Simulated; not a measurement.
## I(V) of V(100) / 4.5 Å / 1 layer W(100) / 4.5 Å / V(100)

Does scattering inside the middle film matter for V(100) / 4.5 Å / 1 layer W(100) / 4.5 Å / V(100)?

Calculated with an electronic-structure code; plane-wave DFT, PBE, PAW files; density and current solved under bias between two reservoirs (Landauer), atoms on ideal sites; PAW set soft_1.

## 1. Starting point

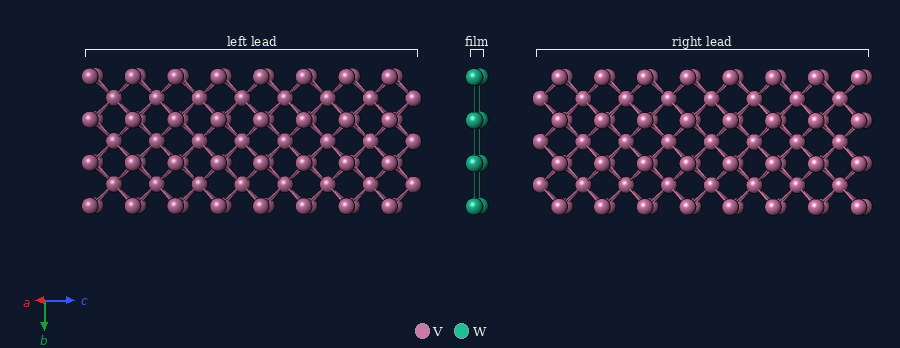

Start, viewed from the side, with the c axis across the page; vanadium pink, tungsten teal. 1×3×1 cells are drawn. Some periodic images of atoms are drawn too.

The cell holds 33 atoms: 32 V and 1 W. Cell: a = 3.026 Å, b = 3.026 Å, c = 68.390 Å, α = 90.0°, β = 90.0°, γ = 90.0°. It derives from V and W. Regions: left lead, 16 atoms (16 V); right lead, 16 atoms (16 V); film, 1 atom (1 W). Vacuum lies along c.

## 2. With a voltage probe of 100 meV

The density is solved on a 6×6 mesh with one point along the slab's normal, since vacuum closes the cell; the transmission takes a finer 12×12 mesh, because tunnelling weighs small parts of the zone. The current is taken at 300 K, and the energy step of 0.036 eV resolves that Fermi function; the density is filled with the wider smearing of 0.1 eV, which the coarser mesh needs. The outer part of each lead acts as a reservoir. The middle film gets a voltage probe: a level width of 0.1 eV and a Fermi level of its own, at which no net current enters it.

input.yaml reads:

```yaml
crystal:
  lattice:
    - [3.026, 0.0, 0.0]
    - [0.0, 3.026, 0.0]
    - [0.0, 0.0, 68.39]
  atoms:
    - { symbol: V, position: [0.0, 0.0, 0.1023541453] }
    - { symbol: V, position: [0.5, 0.5, 0.1244772628] }
    - { symbol: V, position: [0.0, 0.0, 0.1466003802] }
    - { symbol: V, position: [0.5, 0.5, 0.1687234976] }
    - { symbol: V, position: [0.0, 0.0, 0.190846615] }
    - { symbol: V, position: [0.5, 0.5, 0.2129697324] }
    - { symbol: V, position: [0.0, 0.0, 0.2350928498] }
    - { symbol: V, position: [0.5, 0.5, 0.2572159672] }
    - { symbol: V, position: [0.0, 0.0, 0.2793390847] }
    - { symbol: V, position: [0.5, 0.5, 0.3014622021] }
    - { symbol: V, position: [0.0, 0.0, 0.3235853195] }
    - { symbol: V, position: [0.5, 0.5, 0.3457084369] }
    - { symbol: V, position: [0.0, 0.0, 0.3678315543] }
    - { symbol: V, position: [0.5, 0.5, 0.3899546717] }
    - { symbol: V, position: [0.0, 0.0, 0.4120777892] }
    - { symbol: V, position: [0.5, 0.5, 0.4342009066] }
    - { symbol: W, position: [0.0, 0.0, 0.5] }
    - { symbol: V, position: [0.5, 0.5, 0.5657990934] }
    - { symbol: V, position: [0.0, 0.0, 0.5879222108] }
    - { symbol: V, position: [0.5, 0.5, 0.6100453283] }
    - { symbol: V, position: [0.0, 0.0, 0.6321684457] }
    - { symbol: V, position: [0.5, 0.5, 0.6542915631] }
    - { symbol: V, position: [0.0, 0.0, 0.6764146805] }
    - { symbol: V, position: [0.5, 0.5, 0.6985377979] }
    - { symbol: V, position: [0.0, 0.0, 0.7206609153] }
    - { symbol: V, position: [0.5, 0.5, 0.7427840328] }
    - { symbol: V, position: [0.0, 0.0, 0.7649071502] }
    - { symbol: V, position: [0.5, 0.5, 0.7870302676] }
    - { symbol: V, position: [0.0, 0.0, 0.809153385] }
    - { symbol: V, position: [0.5, 0.5, 0.8312765024] }
    - { symbol: V, position: [0.0, 0.0, 0.8533996198] }
    - { symbol: V, position: [0.5, 0.5, 0.8755227372] }
    - { symbol: V, position: [0.0, 0.0, 0.8976458547] }
kpoints:
  mp_grid: { grid: [6, 6, 1] }
hamiltonian:
  xc: pbe
  pseudopotentials: { kind: paw, paw: { folder: soft_1 } }
scf:
  occupations: { method: fermi_dirac, width: 0.1 }
  max_iter: 80
output:
  current_voltage:
    leads: [[7, 9], [24, 26]]
    bias: [0.5]
    kmesh: [12, 12]
    de: 0.036
    electrode_ends: [15, 17]
    voltage_probe: { sites: [16, 16], broadening: 0.1 }
  write_potential: true
  write_density: true
  volumetric_format: npy
```

On the command line:

```console
> dft run input.yaml --threads 4 --pin off --max-ram 15360MiB --backend cpu --events-out ev --progress --plain --runs-dir out
```

Numbers of over 12 decimals in the logs are rounded to 6 here.

What it wrote:

```text
Engine: dft, aarch64-unknown-linux-gnu
Pseudopotentials: kind: paw
Pseudopotential: V, paw, valence charge 13, recommended cutoff 420 eV (normal), soft_1/V.paw
Pseudopotential: W, paw, valence charge 14, recommended cutoff 420 eV (normal), soft_1/W.paw
Functional definition: PBE
  parameter kappa = 0.804
  parameter beta = 0.066725
  exchange = pbe_x(kappa = kappa, mu = beta*pi^2/3)
  correlation = pbe_c(beta = beta)
Crystal: 33 atoms, lattice volume = 626.225 Å³
Basis set: ecut = 420 eV, 12085 PW (Γ)
Bands: 258, of which v1, the nominal top of the filled ones, is band 215 counted from 1 (214 counted from 0)
Symmetry: 16 space group operations
Space group: P4/mmm (ITA 123), of the structure as read, at distance tolerance 8.6e-5 Å
k-points: 10 of 36
Non-local potential: V, projectors of the file, l = 0: 3, l = 1: 2, l = 2: 3, l = 3: 1
Non-local potential: W, projectors of the file, l = 0: 3, l = 1: 2, l = 2: 2, l = 3: 1
PAW form: soft (Blöchl's): semilocal exchange-correlation on the pseudo side does not see the compensation charge
PAW one-centre angular grid: V, 590 points (default); XC on 64 Gauss nodes
PAW one-centre angular grid: W, 590 points (default); XC on 64 Gauss nodes
Initial wavefunctions: pseudopotential atomic-orbital guess
Functional: x = pbe(κ = 0.804, μ = 0.219515), c = pbe(β = 0.066725)
SCF iter   1: F=—  HF=-103615.211382 eV  |F-HF|=—  |Δ(HF+E_count)|=         —  Δρ=1.15e-1  dr2=4.36e3  ethr=3.10e-3  ⟨swp⟩=8.3  Hψ=10520  notcnv=0
preconditioner: auto → LDOS  [metal: Δε(μ)=0.051 eV  Ē_g=3.498 eV  σ=0.100 eV  W_gap=0.13  n_scr=186 (ndim 8)  ℏωp=19.1 eV  f_vac=0.194  D(μ)=30.14/eV (n_scr^D=272)  β→1.0]
SCF iter   2: F=—  HF=-103720.600913 eV  |F-HF|=—  |Δ(HF+E_count)|=    1.05e2  Δρ=2.96e-1  dr2=1.55e4  ethr=3.10e-3  ⟨swp⟩=23.8  Hψ=45816  notcnv=0  defer=10  recentre
SCF iter   3: F=—  HF=-103580.449837 eV  |F-HF|=—  |Δ(HF+E_count)|=    1.40e2  Δρ=8.01e-2  dr2=5.95e2  ethr=3.10e-3  ⟨swp⟩=20.5  Hψ=19495  notcnv=0  defer=29
SCF iter   4: F=—  HF=-103576.096898 eV  |F-HF|=—  |Δ(HF+E_count)|=    4.35e0  Δρ=5.41e-2  dr2=3.49e2  ethr=3.10e-3  ⟨swp⟩=6.9  Hψ=7793  notcnv=0  defer=19
SCF iter   5: F=—  HF=-103573.485543 eV  |F-HF|=—  |Δ(HF+E_count)|=    2.61e0  Δρ=1.92e-2  dr2=6.22e0  ethr=3.10e-3  ⟨swp⟩=9.3  Hψ=8647  notcnv=0  defer=6
SCF iter   6: F=—  HF=-103573.162745 eV  |F-HF|=—  |Δ(HF+E_count)|=   3.23e-1  Δρ=6.62e-3  dr2=1.04e1  ethr=1.45e-3  ⟨swp⟩=6.1  Hψ=7285  notcnv=0  defer=22
SCF iter   7: F=—  HF=-103573.107277 eV  |F-HF|=—  |Δ(HF+E_count)|=   5.55e-2  Δρ=3.74e-3  dr2=1.91e0  ethr=1.45e-3  ⟨swp⟩=2.7  Hψ=3067  notcnv=0  defer=4
SCF iter   8: F=—  HF=-103573.094617 eV  |F-HF|=—  |Δ(HF+E_count)|=   1.27e-2  Δρ=7.62e-4  dr2=1.03e-1  ethr=4.43e-4  ⟨swp⟩=4.1  Hψ=4213  notcnv=0  defer=7
SCF iter   9: F=—  HF=-103573.093654 eV  |F-HF|=—  |Δ(HF+E_count)|=   9.63e-4  Δρ=3.76e-4  dr2=3.16e-3  ethr=2.40e-5  ⟨swp⟩=2.3  Hψ=3454  notcnv=0  defer=2
SCF iter  10: F=—  HF=-103573.093703 eV  |F-HF|=—  |Δ(HF+E_count)|=   4.96e-5  Δρ=2.16e-4  dr2=3.69e-3  ethr=7.34e-7  ⟨swp⟩=3.4  Hψ=4203  notcnv=0  defer=5
SCF iter  11: F=—  HF=-103573.093705 eV  |F-HF|=—  |Δ(HF+E_count)|=   1.45e-6  Δρ=5.99e-5  dr2=2.39e-4  ethr=7.34e-7  ⟨swp⟩=2.1  Hψ=2658  notcnv=0  defer=2
SCF iter  12: F=—  HF=-103573.093717 eV  |F-HF|=—  |Δ(HF+E_count)|=   1.19e-5  Δρ=2.39e-5  dr2=2.64e-5  ethr=5.57e-8  ⟨swp⟩=2.3  Hψ=3638  notcnv=0
SCF iter  13: F=—  HF=-103573.094041 eV  |F-HF|=—  |Δ(HF+E_count)|=   3.24e-4  Δρ=8.94e-6  dr2=1.90e-6  ethr=6.14e-9  ⟨swp⟩=2.8  Hψ=3561  notcnv=0
SCF iter  14: F=—  HF=-103573.094041 eV  |F-HF|=—  |Δ(HF+E_count)|=   1.24e-8  Δρ=4.47e-6  dr2=7.71e-7  ethr=4.42e-10  ⟨swp⟩=2.9  Hψ=4036  notcnv=0
SCF iter  15: F=-103573.094041 eV  HF=-103573.094041 eV  |F-HF|=8.28e-8  |Δ(HF+E_count)|=   9.65e-9  Δρ=1.30e-6  dr2=9.47e-8  ethr=2.33e-11  ⟨swp⟩=37.5  Hψ=15623  notcnv=0
SCF 1 converged in 15 iterations: F = -103573.094041 eV  dr2 = 9.47e-8
  greatest PAW one-centre occupation: 1.000 electrons in one spin orbital (limit 2), on the V atom at site 18 (counted from 0), in its partial waves of l = 0
bias +0 V, iteration  1: dr2 2.47e-1 eV, mean Fermi level 11.0072 eV
bias +0 V, iteration  2: dr2 2.06e-3 eV, mean Fermi level 11.0084 eV
bias +0 V, iteration  3: dr2 5.26e-4 eV, mean Fermi level 11.0072 eV
bias +0 V, iteration  4: dr2 5.77e-5 eV, mean Fermi level 11.0078 eV
bias +0 V, iteration  5: dr2 9.67e-5 eV, mean Fermi level 11.0077 eV
bias +0 V, iteration  6: dr2 3.21e-5 eV, mean Fermi level 11.0078 eV
bias +0 V, iteration  7: dr2 2.70e-6 eV, mean Fermi level 11.0078 eV
bias +0 V, iteration  8: dr2 1.84e-8 eV, mean Fermi level 11.0078 eV
transmission: 99 of 980 steps passed
transmission: 198 of 980 steps passed
[...]
transmission: 980 of 980 steps passed
bias +0.5 V, iteration  1: dr2 3.65e3 eV, mean Fermi level 11.0307 eV
bias +0.5 V, iteration  2: dr2 8.54e2 eV, mean Fermi level 11.0183 eV
bias +0.5 V, iteration  3: dr2 1.16e2 eV, mean Fermi level 11.0031 eV
bias +0.5 V, iteration  4: dr2 4.31e-1 eV, mean Fermi level 11.0076 eV
bias +0.5 V, iteration  5: dr2 1.85e-2 eV, mean Fermi level 11.0085 eV
bias +0.5 V, iteration  6: dr2 1.27e-3 eV, mean Fermi level 11.0088 eV
bias +0.5 V, iteration  7: dr2 9.39e-4 eV, mean Fermi level 11.0087 eV
bias +0.5 V, iteration  8: dr2 1.05e-4 eV, mean Fermi level 11.0087 eV
bias +0.5 V, iteration  9: dr2 7.68e-6 eV, mean Fermi level 11.0087 eV
bias +0.5 V, iteration 10: dr2 1.19e-6 eV, mean Fermi level 11.0086 eV
bias +0.5 V, iteration 11: dr2 1.17e-7 eV, mean Fermi level 11.0086 eV
bias +0.5 V, iteration 12: dr2 2.97e-8 eV, mean Fermi level 11.0086 eV
transmission: 98 of 980 steps passed
transmission: 196 of 980 steps passed
[...]
transmission: 980 of 980 steps passed
bias +0.5 V, iteration  1: dr2 6.03e-2 eV, mean Fermi level 11.0077 eV
bias +0.5 V, iteration  2: dr2 3.62e-3 eV, mean Fermi level 11.0076 eV
bias +0.5 V, iteration  3: dr2 5.58e-5 eV, mean Fermi level 11.0076 eV
bias +0.5 V, iteration  4: dr2 2.76e-6 eV, mean Fermi level 11.0076 eV
bias +0.5 V, iteration  5: dr2 7.10e-7 eV, mean Fermi level 11.0076 eV
bias +0.5 V, iteration  6: dr2 2.23e-7 eV, mean Fermi level 11.0076 eV
bias +0.5 V, iteration  7: dr2 5.21e-8 eV, mean Fermi level 11.0076 eV
transmission: 98 of 980 steps passed
transmission: 196 of 980 steps passed
[...]
transmission: 980 of 980 steps passed
bias +0.5 V, iteration  1: dr2 1.62e-2 eV, mean Fermi level 11.0080 eV
bias +0.5 V, iteration  2: dr2 1.18e-3 eV, mean Fermi level 11.0081 eV
bias +0.5 V, iteration  3: dr2 1.15e-4 eV, mean Fermi level 11.0081 eV
bias +0.5 V, iteration  4: dr2 4.43e-6 eV, mean Fermi level 11.0081 eV
bias +0.5 V, iteration  5: dr2 4.56e-7 eV, mean Fermi level 11.0081 eV
bias +0.5 V, iteration  6: dr2 4.53e-7 eV, mean Fermi level 11.0081 eV
bias +0.5 V, iteration  7: dr2 4.52e-8 eV, mean Fermi level 11.0081 eV
transmission: 98 of 980 steps passed
transmission: 196 of 980 steps passed
[...]
transmission: 980 of 980 steps passed
WARN: The output density's exchange-correlation potential varies sharply where the density is thin. Do not read a vacuum level from v_tot or v_xc, or from such a field of the output density. On a cell that repeats whose density bears no net charge and no dipole along the vacuum's axis use v_es (v_loc + v_h of the components); under efield.dipole_correction with no amplitude use v_es + v_field, which holds any externa [...]
SCF converged after 15 iterations
Free energy (F): -103573.094041 eV
Harris-Foulkes:  -103573.094041 eV  (|F-HF|=8.28e-8)
Internal energy: -103571.176599 eV  (E = F + TS)
E sigma→0 (E₀):  -103572.135320 eV
Entropy (-TS):   -1.917442 eV (-58.104 meV/atom)
Fermi energy:    11.003991 eV
--- Per-component energies (eV) ---
  E_band       = -7188.758275
  E_kinetic    = 9831.286674
  E_local      = -542462.226821  (includes V_loc(G=0)·N_el)
  E_nonlocal   = 2578.639396
  E_hartree    = 267326.267956
  E_xc         = -3926.268262
  E_vxc        = -4857.718935  (∫ρ·V_xc dr)
  E_paw        = -44579.870887  (= ΣΔE_a)
  E_vpaw       = -6931.469527  (= ΣTr[D̂ρ^β])
  E_aug_tail   = 0.032554  (compensation charges beyond the density's cutoff)
  E_ewald      = 207660.962791
  E_smearing   = -1.917442  (= −TS)
  E_closure    = 0.000000  (closes the sum)
  Σ components = -103573.094041   (vs F -103573.094041, Δ=0.00e0)
--- Band table (eV; the first three rows and the last of 10) ---
  k-point 0: bands = [... 211 lower, 11.4072, 11.4200, 11.4200, 11.4200, 11.4200, 11.4471, 11.4471, 11.5203, ... 39 higher]
  k-point 1: bands = [... 211 lower, 11.1732, 11.2240, 11.2561, 11.2857, 11.2971, 11.3190, 11.3191, 11.3494, ... 39 higher]
  k-point 2: bands = [... 211 lower, 11.0895, 11.0902, 11.1975, 11.2021, 11.2249, 11.2249, 11.2276, 11.2276, ... 39 higher]
  k-point 9: bands = [... 211 lower, 10.8996, 10.8996, 10.9009, 10.9009, 11.3268, 11.3268, 11.3278, 11.3278, ... 39 higher]
--- Current–voltage curve ---
  leads      : [7, 9] from 7.00 to 29.70 and [24, 26] from 38.69 to 61.39 Å, reservoirs outside 21.44 and 46.95
  electrodes : end at 29.70 and 38.69 Å
  density    : 514 bands, filled at a thermal energy of 1.000e-1 eV; current at 300 K
  bias (V)   current (A)   every other point   every other energy   edges, levels   drop (V)   electrons moved   misfit (meV)   iterations
        +0      0.0000e0            0.0000e0             0.0000e0        0.0000e0     +0.000            0.00e0           36.1   8
      +0.5     5.8823e-6           4.0915e-6            5.8932e-6       1.5668e-7     +0.471           1.08e-3           39.8   26
  At 0 V the conductance is 1.3970e-5 S, 1.5256e14 S/m².
```

It took 30 min on 4 threads of Arm Neoverse V1, shared host; peak memory 8.7 GiB.

This run has no spin polarisation, although V can carry a moment.

Numbers from this step:

```yaml
free_energy: -103573.0940 eV
energy_at_zero_smearing: -103572.1353 eV
fermi_energy: 11.00 eV
conductance_at_0_v: 1.53e14 S/m²
conductance_at_0_v_per_cell: 0.1803 G₀
current_at_0p5_v: 5.88e-6 A
voltage_drop_at_0p5_v: 0.4709 V
cell_area: 9.157 Å²
i_v_at_the_lowest_positive_bias_per_cell: 0.1518 G₀
```

Cell area 9.157 Å². The current through one cell, I by bias:

```
bias (V)  current through one cell, I (μA)
   0.000                                 0
   0.500                              5.88
```

Curves for up to five of the biases; the window between the two Fermi levels is ±V/2. The transmission per spin, zone mean by energy, zero at the mean Fermi level; read off at these points:

```
energy (eV)     0 V   0.5 V
     -0.540       -  0.0500
     -0.468       -  0.0609
     -0.360       -  0.0461
     -0.288  0.0638  0.0427
     -0.216  0.0854  0.0509
     -0.144   0.111  0.0458
     -0.108   0.109  0.0337
     -0.036  0.0999  0.0540
      0.000  0.0989  0.0851
      0.036  0.0969   0.103
      0.072   0.108   0.126
      0.108   0.103  0.0866
      0.216   0.127  0.0651
      0.252   0.161  0.0572
      0.288   0.133  0.0474
      0.360       -  0.0456
      0.468       -  0.0518
      0.540       -  0.0361
```

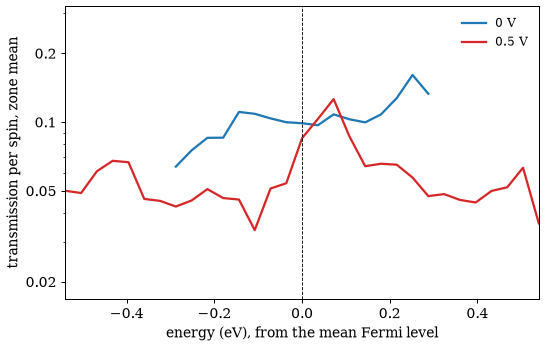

Transmission per spin, zone mean against energy.

Table of open channels of the leads at 0 V, zone mean by energy, zero at the Fermi level:

```
energy (eV)  channels left  channels right
     -0.288           2.66            2.66
     -0.252           2.88            2.88
     -0.216           2.97            2.97
     -0.180           2.97            2.97
     -0.144           2.97            2.97
     -0.108           2.69            2.69
     -0.072           2.52            2.52
     -0.036           2.47            2.47
      0.000           2.41            2.41
      0.036           2.35            2.35
      0.072           2.35            2.35
      0.108           2.27            2.27
      0.144           2.27            2.27
      0.180           2.19            2.19
      0.216           1.94            1.94
      0.252           1.88            1.88
      0.288           1.69            1.69
```

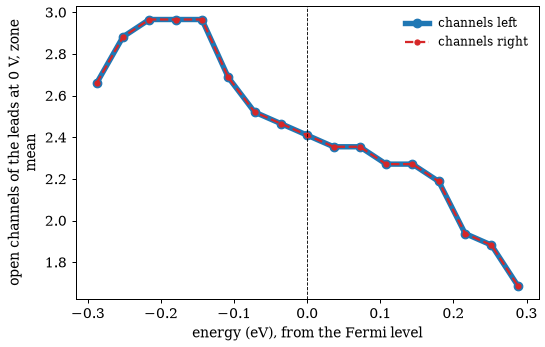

Open channels of the leads at 0 V, zone mean against energy.

The Hartree potential energy less that at 0 V, planar mean, 0.5 V by z:

```
z (Å)  Hartree potential energy less that at 0 V, planar mean, 0.5 V (eV)
    5                                                               0.246
   10                                                               0.250
   15                                                               0.246
   20                                                               0.238
   25                                                               0.241
   30                                                               0.193
   35                                                             -0.0141
   40                                                              -0.219
   45                                                              -0.235
   50                                                              -0.243
   55                                                              -0.249
   60                                                              -0.250
   65                                                              -0.176
```

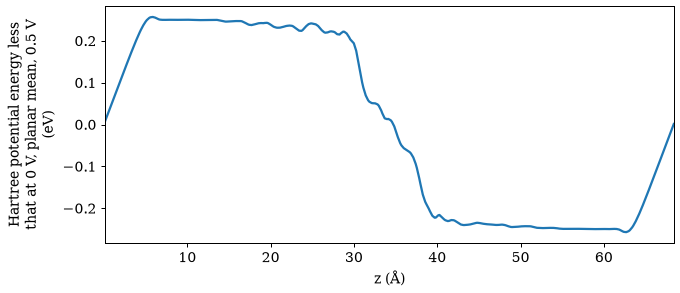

Hartree potential energy less that at 0 V, planar mean, 0.5 V, plotted against z.

The biased cycles converged, and the potential of a lead differs from one period to the next by at most 40 meV, within some hundredths of an eV as wanted.

By hand: at 0.5 V the transmission averages 0.0675 per spin between −V/2 and V/2, so I ≈ G0 T V = 7.748×10⁻⁵ S × 0.0675 × 0.5 V = 2.6e-6 A, against 5.9e-6 A from the program's sum. The listed transmission is the coherent part alone; the rest of the current passes by way of the voltage probe.

(Part 1 of 2 ends here.)

[Logs are printed without paths, hosts, clocks, repeated set-up lines and the standing remarks that a program may print on its own settings, such as how far it seeks lower states.]

[Hosts, paths, dates, database ids (printed as entryN), source tags and the programs' standing remarks are cut or masked in the printed files.]
